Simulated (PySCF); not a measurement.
# C₄H₁₀N₂Si: magnetic properties

Wanted: magnetic properties for C₄H₁₀N₂Si (`CC1=NN([SiH3])CC1`).

Computed with PySCF 2.14.0 and routines of our own; the level stands in each step. Atoms count from 0.

## (1) The system as given

17 atoms, charge 0, multiplicity 1; geometry from: GFN2-xTB.

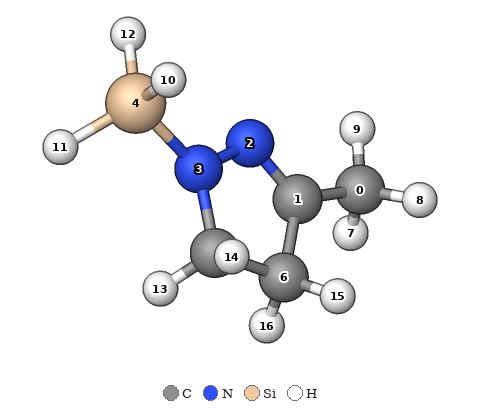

The starting geometry (carbon grey, nitrogen blue, silicon light orange, hydrogen white).

## (2) Magnetic properties: GIAO HF/pcSseg-1

What the job is given:

```
{"job": {"kind": "mag", "xc": "HF", "basis": "pcSseg-1", "isotopologues": 2}, "charge": 0, "multiplicity": 1}
C     -2.487217    -0.021962     0.875008
C     -1.123550    -0.045357     0.291723
N     -0.057971     0.021970     0.981646
N      1.041936    -0.038997     0.195816
Si     2.621082     0.238265     0.830611
C      0.671235    -0.123866    -1.221680
C     -0.860589    -0.161294    -1.199527
H     -3.033468    -0.922847     0.595256
H     -3.044374     0.837338     0.500850
H     -2.421419     0.037572     1.957126
H      3.080127     1.612010     0.568709
H      3.509404    -0.685219     0.116273
H      2.504541    -0.028666     2.254505
H      1.113157    -1.024167    -1.656388
H      1.061014     0.745015    -1.759121
H     -1.314508     0.666846    -1.746531
H     -1.266399    -1.094611    -1.594187
```

Level: GIAO HF/pcSseg-1 magnetisability, rotational g tensor and spin-rotation constants, non-relativistic, gas phase.

Started as:

```sh
> OMP_NUM_THREADS=1 python excited_run.py task.json out
```

The driver reads the jobs from task.json and runs them one after another.

Standard output:

```text
final grid: 132464 points
cycle   1  E = -554.9423888921  dE =  1.591e+00  |g| = 4.937e-01  |ddm| = 3.711e+00
cycle   2  E = -555.0225064308  dE = -8.012e-02  |g| = 1.897e-01  |ddm| = 6.082e-01
cycle   3  E = -555.0313275131  dE = -8.821e-03  |g| = 8.463e-02  |ddm| = 2.541e-01
cycle   4  E = -555.0334541423  dE = -2.127e-03  |g| = 2.217e-02  |ddm| = 9.714e-02
cycle   5  E = -555.0335910670  dE = -1.369e-04  |g| = 6.167e-03  |ddm| = 3.280e-02
cycle   6  E = -555.0336122222  dE = -2.116e-05  |g| = 2.961e-03  |ddm| = 1.159e-02
cycle   7  E = -555.0336163951  dE = -4.173e-06  |g| = 1.099e-03  |ddm| = 5.147e-03
cycle   8  E = -555.0336171458  dE = -7.506e-07  |g| = 4.282e-04  |ddm| = 2.273e-03
cycle   9  E = -555.0336172605  dE = -1.147e-07  |g| = 1.453e-04  |ddm| = 8.923e-04
cycle  10  E = -555.0336172786  dE = -1.811e-08  |g| = 4.843e-05  |ddm| = 4.152e-04
cycle  11  E = -555.0336172806  dE = -2.015e-09  |g| = 1.413e-05  |ddm| = 1.462e-04
cycle  12  E = -555.0336172808  dE = -1.559e-10  |g| = 4.174e-06  |ddm| = 4.069e-05
converged SCF energy = -555.0336172808

Magnetisability tensor (1e-30 J/T^2)
    -1158.40       -9.15       -1.10
       -9.15    -1247.28       13.14
       -1.10       13.14    -1085.72
isotropic -1163.80   principal values   -1249.24  -1157.55  -1084.62
isotropic susceptibility -70.086 1e-6 cm^3/mol

Inertial axes            a          b          c
rot. const./GHz      5.0024     1.3792     1.1185
chi total           -69.805    -65.351    -75.101
chi diamagnetic    -370.705  -1007.916  -1219.853
chi paramagnetic    300.900    942.565   1144.752
quadrupole/D A        4.641     -1.996     -2.645
g nuclear            0.6514     0.5950     0.5941
g electronic        -0.7071    -0.6107    -0.6016
g total             -0.0558    -0.0157    -0.0074

Spin-rotation constants (kHz, H = +C I.J)
atom  isotope        aa         bb         cc
  2    14N        1.536      0.304      0.071
  3    14N        0.324      0.083      0.087
  7     1H       -0.281     -0.140     -0.042
  8     1H       -0.346     -0.146     -0.022
  9     1H       -0.513      0.047     -0.124
 10     1H       -0.381     -0.123      0.028
 11     1H       -0.278     -0.055     -0.052
 12     1H       -0.460      0.059     -0.096
 13     1H       -0.426     -0.086     -0.018
 14     1H       -0.413     -0.101     -0.013
 15     1H       -0.431     -0.112     -0.020
 16     1H       -0.400     -0.107     -0.030
  0    13C*       0.658      0.174      0.144
  1    13C*       1.818      0.630      0.213
  4   29Si*      -2.428     -0.727     -0.597
  5    13C*       0.837      0.191      0.223
  6    13C*       0.747      0.183      0.206
* in the singly substituted isotopologue

Isotopologues: g along a, b, c
2H    at 7,8,9,10,11,12    -0.0431    -0.0133    -0.0063
13C   at 0                 -0.0551    -0.0155    -0.0073
```

It took 15 s on 1 thread of Intel Xeon Platinum 8488C, shared host; peak memory 0.81 GiB.

Key values:

| quantity | value |
| --- | --- |
| magnetisability | -1164·10⁻³⁰ J/T² |
| molar susceptibility | -70.1·10⁻⁶ cm³/mol |
| rotational g (a, b, c) | -0.0558, -0.0157, -0.0074 |

## (3) Magnetic properties: GIAO B3LYP/pcSseg-0

The job, as its differences from that of step 2:

```diff
@@ -1,2 +1,2 @@
-{"job": {"kind": "mag", "xc": "HF", "basis": "pcSseg-1", "isotopologues": 2}, "charge": 0, "multiplicity": 1}
+{"job": {"kind": "mag", "xc": "B3LYP", "basis": "pcSseg-0"}, "charge": 0, "multiplicity": 1}
 C     -2.487217    -0.021962     0.875008
```

With the program's defaults for keys left out, this is: GIAO B3LYP/pcSseg-0 magnetisability, rotational g tensor and spin-rotation constants, non-relativistic, gas phase.

Standard output:

```text
coarse grid: 14296 points
cycle   1  E = -556.4387526871  dE =  8.341e-01  |g| = 3.108e-01  |ddm| = 4.245e+00
cycle   2  E = -556.4348334182  dE =  3.919e-03  |g| = 3.613e-01  |ddm| = 1.062e+00
cycle   3  E = -556.4637778452  dE = -2.894e-02  |g| = 1.057e-01  |ddm| = 5.597e-01
cycle   4  E = -556.4659146732  dE = -2.137e-03  |g| = 4.385e-02  |ddm| = 1.639e-01
cycle   5  E = -556.4663875076  dE = -4.728e-04  |g| = 4.931e-03  |ddm| = 6.170e-02
cycle   6  E = -556.4663917094  dE = -4.202e-06  |g| = 3.042e-03  |ddm| = 8.980e-03
final grid: 132464 points
cycle   7  E = -556.4783842843  dE = -8.789e-06  |g| = 5.714e-03  |ddm| = 2.441e-02
cycle   8  E = -556.4783741283  dE =  1.016e-05  |g| = 9.080e-03  |ddm| = 1.580e-02
cycle   9  E = -556.4783911856  dE = -1.706e-05  |g| = 6.906e-04  |ddm| = 9.984e-03
cycle  10  E = -556.4783912954  dE = -1.098e-07  |g| = 1.193e-04  |ddm| = 1.044e-03
cycle  11  E = -556.4783912963  dE = -8.978e-10  |g| = 1.007e-04  |ddm| = 2.392e-04
cycle  12  E = -556.4783912987  dE = -2.364e-09  |g| = 1.083e-05  |ddm| = 1.289e-04
cycle  13  E = -556.4783912987  dE = -2.490e-11  |g| = 2.405e-06  |ddm| = 2.293e-05
converged SCF energy = -556.4783912987

Magnetisability tensor (1e-30 J/T^2)
    -1241.95       -9.88      -11.35
       -9.88    -1303.94       11.60
      -11.35       11.60    -1169.23
isotropic -1238.38   principal values   -1306.18  -1242.67  -1166.28
isotropic susceptibility -74.577 1e-6 cm^3/mol

Inertial axes            a          b          c
rot. const./GHz      5.0024     1.3792     1.1185
chi total           -74.965    -70.247    -78.518
chi diamagnetic    -371.595  -1008.248  -1220.270
chi paramagnetic    296.630    938.001   1141.752
quadrupole/D A        5.224     -2.360     -2.864
g nuclear            0.6514     0.5950     0.5941
g electronic        -0.6971    -0.6078    -0.6000
g total             -0.0457    -0.0128    -0.0059

Spin-rotation constants (kHz, H = +C I.J)
atom  isotope        aa         bb         cc
  2    14N        1.607      0.286      0.089
  3    14N        0.399      0.088      0.096
  7     1H       -0.333     -0.152     -0.048
  8     1H       -0.402     -0.158     -0.027
  9     1H       -0.573      0.040     -0.140
 10     1H       -0.439     -0.128      0.020
 11     1H       -0.342     -0.061     -0.058
 12     1H       -0.528      0.047     -0.102
 13     1H       -0.471     -0.106     -0.023
 14     1H       -0.463     -0.120     -0.018
 15     1H       -0.455     -0.131     -0.022
 16     1H       -0.421     -0.126     -0.032
  0    13C*       0.681      0.191      0.152
  1    13C*       1.769      0.590      0.236
  4   29Si*      -2.312     -0.785     -0.654
  5    13C*       0.918      0.202      0.252
  6    13C*       0.815      0.188      0.234
* in the singly substituted isotopologue
```

Run time: 12 s. Hardware: 1 thread of Intel Xeon Platinum 8488C, shared host; peak memory 0.54 GiB.

From this job:

| quantity | value |
| --- | --- |
| magnetisability | -1238·10⁻³⁰ J/T² |
| molar susceptibility | -74.6·10⁻⁶ cm³/mol |
| rotational g (a, b, c) | -0.0457, -0.0128, -0.0059 |

## (4) Magnetic properties: GIAO B97-D/ANO-RCC-VDZP

The job, as its differences from that of step 3:

```diff
@@ -1,2 +1,2 @@
-{"job": {"kind": "mag", "xc": "B3LYP", "basis": "pcSseg-0"}, "charge": 0, "multiplicity": 1}
+{"job": {"kind": "mag", "xc": "B97-D", "basis": "ANO-RCC-VDZP", "scf": {"max_cycle": 2}}, "charge": 0, "multiplicity": 1}
 C     -2.487217    -0.021962     0.875008
```

Method: GIAO B97-D/ANO-RCC-VDZP magnetisability, rotational g tensor and spin-rotation constants, non-relativistic, gas phase.

Standard output:

```text
final grid: 132464 points
cycle   1  E = -557.0813702478  dE =  6.999e-01  |g| = 4.864e-01  |ddm| = 5.714e+00
cycle   2  E = -557.0170486234  dE =  6.432e-02  |g| = 6.986e-01  |ddm| = 1.720e+00
SCF not converged, last energy = -557.0170486234
```

Run time: 16 s. Hardware: 1 thread of Intel Xeon Platinum 8488C, shared host; peak memory 0.46 GiB.

Diagnosis: The cap of 2 cycles ended the SCF at a gradient of 7.0e-01. Cure: raise the cap. Numbers printed on the way are no properties of the molecule.

## (5) Magnetic properties side by side

| level | ξ (10⁻³⁰ J/T²) | g(a) | g(b) | gap (eV) | functions | time |
| --- | --- | --- | --- | --- | --- | --- |
| GIAO HF/pcSseg-1 | -1164 | -0.0558 | -0.0157 | 12.20 | 176 | 15 s |
| GIAO B3LYP/pcSseg-0 | -1238 | -0.0457 | -0.0128 | 5.99 | 87 | 12 s |

## (6) Summary of results

| quantity | value |
| --- | --- |
| magnetisability (step 2, GIAO HF/pcSseg-1) | -1164·10⁻³⁰ J/T² |
| molar susceptibility (step 2, GIAO HF/pcSseg-1) | -70.1·10⁻⁶ cm³/mol |
| rotational g (a, b, c) (step 2, GIAO HF/pcSseg-1) | -0.0558, -0.0157, -0.0074 |
| magnetisability over the levels | -1238 to -1164·10⁻³⁰ J/T² |
| runs | 1 failed, 0 ended on unsound input |

The magnetisability spreads by 6.2 % over 2 levels of like cost. Two levels can agree by chance, so this spread shows no convergence. Vibrational averaging and real surroundings are missing from these values.
